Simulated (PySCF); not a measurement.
## Electronic structure of C4H14N2Zn2 in real space

Input

```
{"job": {"kind": "uv", "xc": "CAM-B3LYP", "basis": "def2-SVPD", "ip": false, "nstates": 15}, "charge": 0, "multiplicity": 1}
Zn    -1.207683     0.708192    -0.435202
C     -2.718314     1.359697    -1.530443
C     -3.954919     0.464856    -1.474505
N      0.634445     1.306317     0.158472
Zn     1.111478    -0.584079     0.763564
C      2.805444    -1.486230     1.232967
C      4.052996    -0.627341     1.039459
N     -0.855825    -1.028203     0.575987
H     -2.376699     1.467843    -2.576760
H     -2.976130     2.385543    -1.209763
H     -3.734929    -0.564578    -1.804982
H     -4.357587     0.381873    -0.450554
H     -4.782714     0.829727    -2.110285
H      0.599077     1.970145     0.935751
H      1.242599     1.758399    -0.525167
H      2.889682    -2.418452     0.644616
H      2.737679    -1.821397     2.284710
H      4.986740    -1.153639     1.310620
H      4.170881    -0.299624    -0.007596
H      4.019061     0.291188     1.649586
H     -1.097455    -1.900698     0.104288
H     -1.351857    -1.084572     1.468259
```

Run with:

```sh
OMP_NUM_THREADS=2 python probes_run.py task.json out
```

Geometry: PBE0-D3(BJ)/def2-SVP.

Theory: CAM-B3LYP/def2-SVPD, SCF density, gas phase (PySCF 2.14.0).

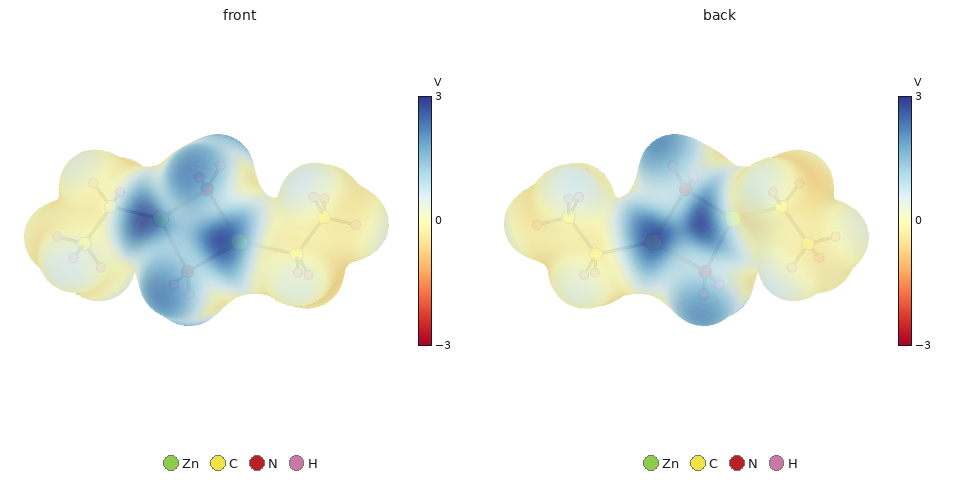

Figure 1. The molecular electrostatic potential painted on the density surface at 0.004 e/bohr³, seen from the front and from behind; the colour scale runs from red (negative) to blue (positive).

**Describe the electrostatic potential map.**

The most negative region (about −0.6 V) lies over C2 and C6, the most positive (about +2.7 V) over Zn1 and Zn5.

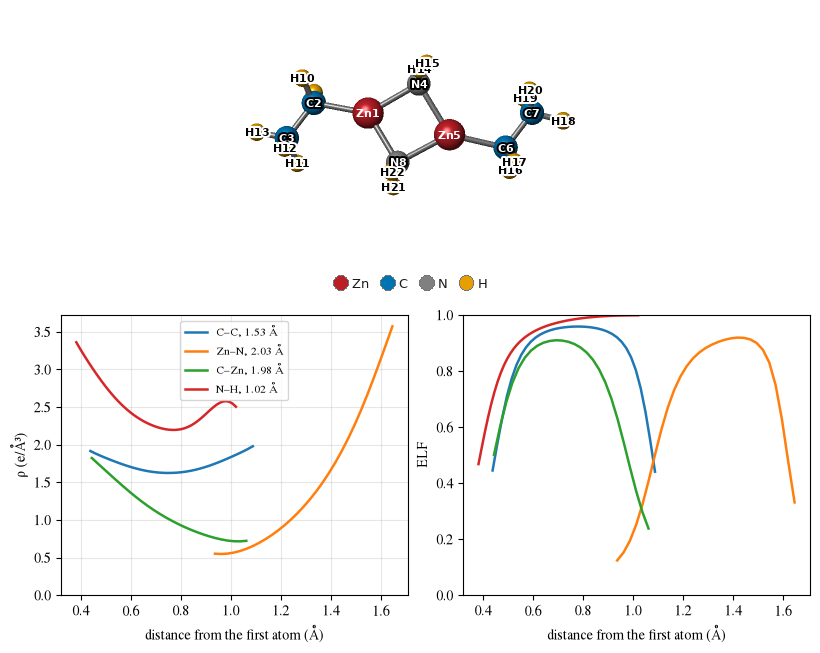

Figure 2. Total electron density and electron localisation function along straight lines between neighbouring atoms. The curves leave out the atomic cores. The structure is drawn too.

**Compare the contacts.**

C–C (1.53 Å): ρ is about 1.6 e/Å³ halfway; the ELF peaks at about 0.95 between the atoms, as expected for a shared electron pair.
Zn–N (2.03 Å): ρ is about 0.57 e/Å³ halfway; the ELF peaks at about 0.90 in the valence shell of N, 0.6 Å from its nucleus, and is about 0.25 at the midpoint.
C–Zn (1.98 Å): ρ at the midpoint is about 0.72 e/Å³; the ELF peaks at about 0.90 in the valence shell of C, 0.7 Å from its nucleus, and is about 0.45 at the midpoint.
N–H (1.02 Å): ρ at the midpoint is about 2.7 e/Å³; the ELF climbs to about 1 towards the hydrogen, as it does in any bond to H; a covalent bond by its length.

Run time: the TDDFT CAM-B3LYP/def2-SVPD run behind this (22 atoms in its input) took 76 s of wall time on 2 threads of AMD EPYC 9R45, with a peak memory of 2.1 GiB. The host was shared, so the time is rough.
